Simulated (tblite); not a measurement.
## Geometry relaxation of C5H13OPSi2 (part 4 of 4)

Continued. System: C5H13OPSi2. Method: GFN2-xTB geometry optimisation, gas phase (tblite 0.8.0). It belongs to a series of runs on one base structure; here: constitutional isomer.

Geometry of the input (Å):
```
P  4.5364  0.4027  -0.5465
Si 2.5957  -0.1462  0.3028
C  1.3125  1.2187  0.2710
Si 0.0777  -0.1688  0.0734
O  -1.3327  0.1553  -0.7863
C  -2.3579  0.1670  0.1677
C  -3.6659  0.8133  -0.0796
C  -3.5333  -0.6669  -0.3166
C  1.4337  -1.0927  -0.8265
H  5.2204  -0.8113  -0.9334
H  5.2869  1.0380  0.5423
H  2.6169  -0.7198  1.6631
H  1.3898  1.8564  -0.6240
H  1.1494  1.7368  1.2307
H  -0.2157  -0.8982  1.3362
H  -1.9897  -0.0339  1.2141
H  -4.2397  1.0535  0.8687
H  -3.8803  1.4478  -0.9458
H  -3.5235  -0.9364  -1.4054
H  -3.8580  -1.4108  0.4307
H  1.5234  -0.8327  -1.8924
H  1.4434  -2.1526  -0.5466
```

Trajectory as extended XYZ, continued
```
22
Properties=species:S:1:pos:R:3:forces:R:3 step=182 energy=-744.40463
P     3.0182    1.0489   -1.6938    0.0010   0.0030  -0.0030
Si    2.6204   -0.0254    0.2362    0.0060  -0.0120  -0.0020
C     1.2049    0.7760    1.2527   -0.0080   0.0050  -0.0040
Si    0.1204   -0.7823    1.0009   -0.0020   0.0000   0.0050
O    -1.1549   -0.6649    0.0138   -0.0010  -0.0020   0.0010
C    -2.3580   -0.0106    0.2046    0.0040   0.0020   0.0060
C    -2.7705    1.0169   -0.8032   -0.0010   0.0020   0.0000
C    -3.4731   -0.3107   -0.7461    0.0050  -0.0070   0.0040
C     1.5214   -1.5722   -0.0150    0.0020   0.0010  -0.0060
H     3.9406    0.1168   -2.1379    0.0000   0.0040   0.0030
H     4.0099    1.8620   -1.1719   -0.0010   0.0020   0.0040
H     3.8203   -0.2970    1.0476   -0.0020   0.0020  -0.0030
H     0.8055    1.6937    0.8276   -0.0050   0.0010  -0.0110
H     1.4684    0.9932    2.2828    0.0010  -0.0010   0.0030
H    -0.2398   -1.4310    2.2643    0.0020   0.0010   0.0030
H    -2.5983    0.1626    1.2474   -0.0020   0.0000   0.0040
H    -3.2895    1.8982   -0.4602   -0.0030   0.0030   0.0010
H    -2.0981    1.1859   -1.6291    0.0040   0.0070   0.0020
H    -3.2692   -1.0173   -1.5345    0.0050   0.0020  -0.0030
H    -4.4791   -0.3527   -0.3586   -0.0020   0.0000  -0.0060
H     1.2692   -1.7888   -1.0489   -0.0010  -0.0120   0.0080
H     1.9210   -2.4820    0.4189   -0.0020   0.0000  -0.0040
22
Properties=species:S:1:pos:R:3:forces:R:3 step=188 energy=-744.40512
P     2.9105    1.0610   -1.7115   -0.0050   0.0090   0.0070
Si    2.5968   -0.0239    0.2290   -0.0120   0.0360  -0.0070
C     1.1852    0.7565    1.2706    0.0180  -0.0020  -0.0170
Si    0.1190   -0.8150    1.0295   -0.0070  -0.0180  -0.0030
O    -1.1567   -0.7181    0.0397    0.0230   0.0040  -0.0030
C    -2.3378   -0.0191    0.2036   -0.0170  -0.0050   0.0030
C    -2.6945    1.0205   -0.8132    0.0110   0.0070   0.0050
C    -3.4448   -0.2813   -0.7669   -0.0070   0.0060  -0.0140
C     1.5284   -1.5969    0.0172   -0.0160  -0.0120   0.0020
H     3.8480    0.1582   -2.1818    0.0110  -0.0060  -0.0030
H     3.8911    1.9026   -1.2128   -0.0090  -0.0040  -0.0030
H     3.8290   -0.2509    1.0021    0.0120  -0.0110   0.0160
H     0.7693    1.6707    0.8534   -0.0040  -0.0030   0.0030
H     1.4587    0.9706    2.2991    0.0040   0.0060  -0.0150
H    -0.2401   -1.4554    2.2970    0.0000  -0.0070   0.0080
H    -2.5931    0.1651    1.2409    0.0000   0.0060   0.0080
H    -3.1859    1.9205   -0.4796   -0.0210   0.0120   0.0080
H    -2.0028    1.1673   -1.6275    0.0100  -0.0110   0.0050
H    -3.2538   -0.9945   -1.5525    0.0110  -0.0020   0.0020
H    -4.4587   -0.2857   -0.3981   -0.0050  -0.0020  -0.0050
H     1.2718   -1.8445   -1.0082    0.0000  -0.0030  -0.0090
H     1.9499   -2.4882    0.4677    0.0040   0.0010   0.0090
22
Properties=species:S:1:pos:R:3:forces:R:3 step=195 energy=-744.40680
P     2.7509    1.0635   -1.7449   -0.0030  -0.0150  -0.0280
Si    2.5586   -0.0211    0.2094   -0.0120  -0.0100   0.0200
C     1.1633    0.7344    1.2866   -0.0220   0.0050   0.0190
Si    0.1163   -0.8572    1.0830    0.0010   0.0230  -0.0100
O    -1.1665   -0.7845    0.1005   -0.0090   0.0210   0.0060
C    -2.3204   -0.0303    0.2158    0.0070   0.0050  -0.0120
C    -2.5779    1.0252   -0.8157   -0.0110   0.0020   0.0170
C    -3.3870   -0.2416   -0.8103    0.0210   0.0080   0.0000
C     1.5247   -1.6273    0.0603    0.0140  -0.0070   0.0060
H     3.7240    0.2118   -2.2380    0.0090   0.0010  -0.0120
H     3.6959    1.9657   -1.2869    0.0030   0.0020   0.0130
H     3.8231   -0.2071    0.9441   -0.0040  -0.0010  -0.0120
H     0.7176    1.6411    0.8832   -0.0030  -0.0130  -0.0020
H     1.4627    0.9551    2.3062    0.0040   0.0030  -0.0010
H    -0.2313   -1.4857    2.3597    0.0050  -0.0020   0.0030
H    -2.6118    0.1658    1.2416   -0.0030  -0.0040  -0.0040
H    -3.0505    1.9450   -0.5076    0.0100   0.0010   0.0040
H    -1.8390    1.1391   -1.5928    0.0100   0.0060   0.0070
H    -3.1810   -0.9643   -1.5829   -0.0150  -0.0120  -0.0130
H    -4.4179   -0.1990   -0.4969   -0.0170  -0.0140  -0.0030
H     1.2570   -1.9187   -0.9506   -0.0040   0.0070  -0.0050
H     1.9788   -2.4904    0.5336    0.0190  -0.0060   0.0060
22
Properties=species:S:1:pos:R:3:forces:R:3 step=202 energy=-744.40922
P     2.5737    1.0469   -1.7945    0.0080   0.0090   0.0040
Si    2.5021   -0.0200    0.1805    0.0010   0.0020   0.0030
C     1.1353    0.7145    1.3086    0.0020   0.0060   0.0000
Si    0.1110   -0.8963    1.1498    0.0220  -0.0010   0.0140
O    -1.1844   -0.8513    0.1829    0.0050   0.0070  -0.0110
C    -2.3040   -0.0408    0.2277   -0.0030  -0.0060  -0.0120
C    -2.4441    1.0296   -0.8109   -0.0020  -0.0100  -0.0030
C    -3.3090   -0.1987   -0.8685   -0.0100   0.0000   0.0180
C     1.5150   -1.6618    0.1135   -0.0010   0.0190   0.0050
H     3.6007    0.2674   -2.2963    0.0130  -0.0100  -0.0160
H     3.4567    2.0262   -1.3646   -0.0290  -0.0320   0.0030
H     3.8078   -0.1512    0.8519    0.0000   0.0010  -0.0050
H     0.6550    1.6118    0.9247    0.0020  -0.0070  -0.0050
H     1.4776    0.9425    2.3129   -0.0170  -0.0040   0.0080
H    -0.2079   -1.5124    2.4403   -0.0090   0.0050  -0.0110
H    -2.6483    0.1654    1.2353   -0.0200  -0.0040  -0.0120
H    -2.8925    1.9695   -0.5282    0.0120  -0.0040   0.0010
H    -1.6505    1.1095   -1.5378   -0.0020   0.0160   0.0210
H    -3.0860   -0.9274   -1.6316   -0.0030   0.0020   0.0030
H    -4.3573   -0.1148   -0.6253    0.0200   0.0050  -0.0020
H     1.2284   -1.9978   -0.8784    0.0030  -0.0010   0.0030
H     2.0103   -2.4915    0.6056    0.0100   0.0070  -0.0060
22
Properties=species:S:1:pos:R:3:forces:R:3 step=208 energy=-744.41280
P     2.3759    1.0142   -1.8455    0.0180  -0.0180   0.0040
Si    2.4372   -0.0213    0.1483    0.0430   0.0260  -0.0060
C     1.1065    0.6984    1.3298    0.0250  -0.0010  -0.0200
Si    0.1074   -0.9327    1.2187   -0.0190  -0.0040  -0.0140
O    -1.1947   -0.9088    0.2576   -0.0240  -0.0270   0.0220
C    -2.2838   -0.0560    0.2370    0.0130   0.0080  -0.0230
C    -2.2985    1.0314   -0.7933    0.0130  -0.0030   0.0080
C    -3.2135   -0.1538   -0.9312    0.0330   0.0090   0.0060
C     1.5061   -1.6959    0.1723    0.0110   0.0110  -0.0180
H     3.4648    0.3266   -2.3577   -0.0230   0.0220   0.0090
H     3.1681    2.0760   -1.4339   -0.0170  -0.0370  -0.0120
H     3.7860   -0.0976    0.7398   -0.0120   0.0090   0.0050
H     0.5922    1.5821    0.9587    0.0020  -0.0050   0.0010
H     1.4879    0.9429    2.3163   -0.0270  -0.0220  -0.0010
H    -0.2071   -1.5346    2.5146   -0.0060   0.0010   0.0160
H    -2.6921    0.1516    1.2211    0.0030  -0.0120  -0.0260
H    -2.7161    1.9912   -0.5321   -0.0180  -0.0050   0.0020
H    -1.4444    1.0793   -1.4522   -0.0200   0.0090   0.0030
H    -2.9763   -0.8830   -1.6892    0.0280   0.0020   0.0020
H    -4.2712   -0.0219   -0.7642    0.0010   0.0160   0.0260
H     1.2016   -2.0841   -0.7951    0.0040   0.0060   0.0050
H     2.0535   -2.4845    0.6779   -0.0270   0.0160   0.0100
22
Properties=species:S:1:pos:R:3:forces:R:3 step=214 energy=-744.41981
P     2.1156    0.9495   -1.9010    0.0600  -0.0270   0.0820
Si    2.3702   -0.0276    0.1098   -0.0090   0.0100  -0.0170
C     1.0802    0.6794    1.3415   -0.0130  -0.0100   0.0120
Si    0.1048   -0.9680    1.2930   -0.0290  -0.0170  -0.0220
O    -1.2113   -0.9765    0.3496   -0.0110  -0.0420   0.0140
C    -2.2499   -0.0717    0.2409   -0.0090  -0.0230   0.0190
C    -2.1220    1.0394   -0.7528    0.0660   0.0330  -0.0260
C    -3.0678   -0.0991   -1.0099   -0.0330  -0.0190  -0.0160
C     1.4964   -1.7277    0.2344   -0.0240  -0.0060   0.0210
H     3.2754    0.4005   -2.4252   -0.0320   0.0370  -0.0090
H     2.7710    2.1079   -1.5069   -0.0120  -0.0340  -0.0510
H     3.7544   -0.0376    0.6145    0.0070   0.0170  -0.0020
H     0.5300    1.5406    0.9750   -0.0320   0.0670  -0.0140
H     1.4805    0.9503    2.3126    0.0330  -0.0250   0.0010
H    -0.1991   -1.5475    2.6014    0.0060   0.0080   0.0080
H    -2.7509    0.1263    1.1827    0.0190   0.0130   0.0210
H    -2.5155    2.0122   -0.5047   -0.0320   0.0070   0.0020
H    -1.2107    1.0583   -1.3334   -0.0130   0.0300   0.0120
H    -2.7847   -0.8147   -1.7664   -0.0350   0.0160   0.0250
H    -4.1309    0.0732   -0.9250    0.0460  -0.0110  -0.0400
H     1.1724   -2.1786   -0.6974    0.0170   0.0030  -0.0410
H     2.0815   -2.4692    0.7647    0.0300  -0.0280   0.0220
22
Properties=species:S:1:pos:R:3:forces:R:3 step=221 energy=-744.42889
P     1.9198    0.8592   -1.9387   -0.0170  -0.0100   0.0500
Si    2.3128   -0.0172    0.0967    0.0300   0.0030  -0.0190
C     1.0405    0.6654    1.3613   -0.0080   0.0300   0.0030
Si    0.0934   -1.0023    1.3361    0.0020  -0.0090  -0.0250
O    -1.2436   -1.0350    0.4212   -0.0110   0.0210  -0.0200
C    -2.2254   -0.0787    0.2397   -0.0320  -0.0100  -0.0010
C    -1.9847    1.0463   -0.7196   -0.0150   0.0070   0.0270
C    -2.9481   -0.0530   -1.0694    0.0750  -0.0020   0.0100
C     1.5039   -1.7437    0.2864    0.0260  -0.0280  -0.0290
H     3.1191    0.4390   -2.4835    0.0120  -0.0070  -0.0060
H     2.4384    2.1034   -1.6176    0.0070  -0.0030  -0.0010
H     3.7204    0.0477    0.5332   -0.0280   0.0190  -0.0110
H     0.4777    1.5357    1.0288   -0.0090  -0.0400   0.0230
H     1.4744    0.9185    2.3235    0.0120  -0.0120  -0.0090
H    -0.1912   -1.5919    2.6442    0.0060   0.0280   0.0070
H    -2.7880    0.1275    1.1459    0.0200   0.0080  -0.0120
H    -2.3755    2.0222   -0.4759   -0.0030   0.0080   0.0010
H    -1.0355    1.0616   -1.2351    0.0050  -0.0200   0.0000
H    -2.6407   -0.7645   -1.8187    0.0100  -0.0070   0.0090
H    -4.0040    0.1594   -1.0623   -0.0680   0.0090  -0.0200
H     1.2039   -2.2346   -0.6349   -0.0120   0.0090   0.0140
H     2.1220   -2.4455    0.8362   -0.0020   0.0040   0.0100
22
Properties=species:S:1:pos:R:3:forces:R:3 step=228 energy=-744.43077
P     1.8605    0.8295   -1.9500   -0.0080   0.0040  -0.0010
Si    2.2956   -0.0180    0.0858    0.0140   0.0030  -0.0060
C     1.0435    0.6613    1.3721   -0.0040   0.0030  -0.0060
Si    0.0942   -1.0048    1.3484   -0.0170   0.0120  -0.0010
O    -1.2449   -1.0347    0.4363   -0.0020  -0.0020   0.0000
C    -2.2234   -0.0783    0.2381   -0.0130   0.0040  -0.0080
C    -1.9580    1.0520   -0.7076    0.0060  -0.0050   0.0080
C    -2.9096   -0.0460   -1.0902    0.0090   0.0030  -0.0010
C     1.5027   -1.7503    0.2984    0.0100  -0.0060  -0.0020
H     3.0714    0.4487   -2.4998   -0.0020  -0.0050   0.0010
H     2.3359    2.0946   -1.6440    0.0060  -0.0040   0.0050
H     3.7085    0.0725    0.4955   -0.0070   0.0060  -0.0050
H     0.4726    1.5343    1.0647    0.0030  -0.0110  -0.0020
H     1.4989    0.9009    2.3276    0.0020  -0.0110   0.0020
H    -0.1885   -1.5751    2.6649   -0.0040   0.0010   0.0050
H    -2.8059    0.1243    1.1315    0.0000  -0.0040   0.0070
H    -2.3533    2.0279   -0.4714   -0.0030   0.0030   0.0020
H    -0.9949    1.0634   -1.1966    0.0090   0.0100  -0.0080
H    -2.5767   -0.7539   -1.8322    0.0020  -0.0040   0.0050
H    -3.9672    0.1656   -1.1186   -0.0070  -0.0070   0.0010
H     1.1989   -2.2575   -0.6125    0.0040   0.0100   0.0050
H     2.1292   -2.4374    0.8570    0.0000  -0.0020   0.0020
22
Properties=species:S:1:pos:R:3:forces:R:3 step=234 energy=-744.43104
P     1.8551    0.8325   -1.9463    0.0030   0.0050   0.0020
Si    2.3005   -0.0204    0.0851   -0.0030  -0.0040  -0.0010
C     1.0511    0.6600    1.3729   -0.0050   0.0020  -0.0020
Si    0.0938   -1.0010    1.3471    0.0020  -0.0020   0.0000
O    -1.2430   -1.0306    0.4321    0.0030  -0.0010   0.0030
C    -2.2250   -0.0767    0.2373    0.0060  -0.0030   0.0060
C    -1.9636    1.0536   -0.7094    0.0000   0.0060  -0.0040
C    -2.9113   -0.0482   -1.0905   -0.0040  -0.0080  -0.0020
C     1.5041   -1.7510    0.3009    0.0070  -0.0010  -0.0020
H     3.0620    0.4483   -2.5028   -0.0050  -0.0030  -0.0030
H     2.3382    2.0942   -1.6372    0.0020  -0.0060  -0.0010
H     3.7151    0.0733    0.4858    0.0010   0.0010   0.0010
H     0.4850    1.5366    1.0682    0.0020   0.0010   0.0030
H     1.5078    0.8915    2.3298    0.0000   0.0020   0.0000
H    -0.1939   -1.5658    2.6652   -0.0020  -0.0030   0.0010
H    -2.8049    0.1234    1.1330   -0.0040   0.0000  -0.0030
H    -2.3638    2.0279   -0.4748   -0.0010   0.0010   0.0050
H    -1.0009    1.0699   -1.1997    0.0040   0.0030   0.0000
H    -2.5753   -0.7586   -1.8287    0.0040   0.0010  -0.0040
H    -3.9700    0.1573   -1.1200   -0.0050   0.0020   0.0010
H     1.2012   -2.2567   -0.6108   -0.0030  -0.0010  -0.0020
H     2.1275   -2.4403    0.8605   -0.0010   0.0060   0.0020
```

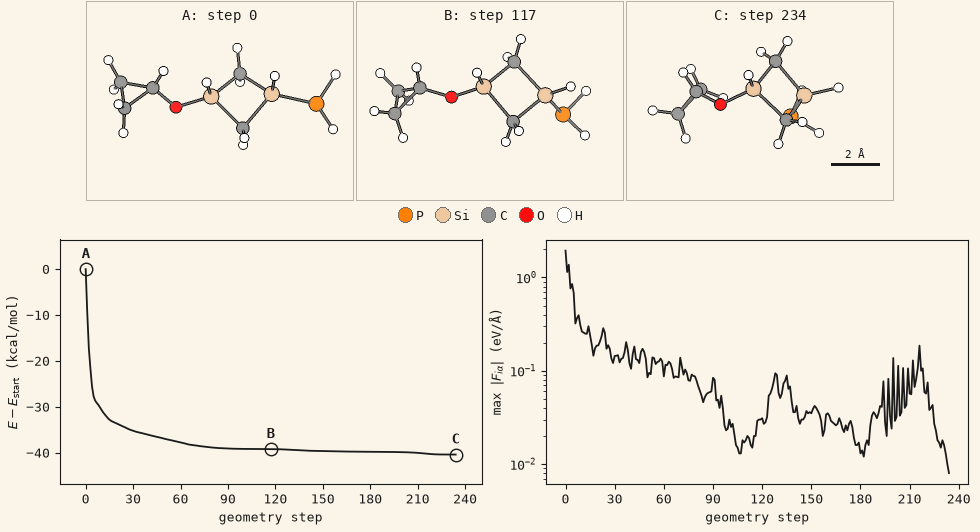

Figure 1. Frames of the relaxation (ball-and-stick view, seen at a tilt) above the curves, on which the letters mark them (steps are counted from 0).

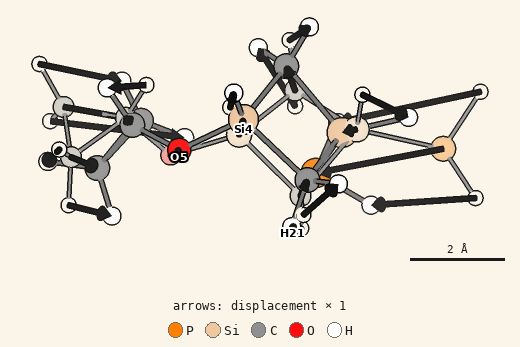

Figure 2. Start (faint) and end (solid) with the displacements as black arrows, at true length (ball-and-stick view, seen at a tilt). The two geometries are laid on each other by the best rigid fit. After 234 geometry steps the energy has fallen by 40.4 kcal/mol. Largest force component: 1.9 eV/Å at the start, 0.008 eV/Å at the end. The largest move after the best rigid fit is that of H11, 3.68 Å. Largest moves by element: H 3.68 Å, P 3.00 Å, C 1.82 Å, O 1.63 Å, Si 1.51 Å. Distances before and after: P1–H11 1.467 → 1.386 Å, Si4–O5 1.683 → 1.620 Å, P1–H10 1.446 → 1.383 Å, P1–Si2 2.188 → 2.248 Å. Among the angles that change: Si4–O5–C6 105.5° → 130.8°, H10–P1–H11 108.7° → 92.2°, Si2–P1–H10 108.2° → 94.9°. (Atoms are counted from 1 in the order of the input.)

Results in brief

- outcome: converged
- total energy: −744.4310 eV
- hardware: 1 CPU thread, shared host
- wall time: 11 s
- peak memory: 0.18 GiB

Hardware used: one thread of Intel Xeon at 2.5 GHz. The machine was shared with other jobs.
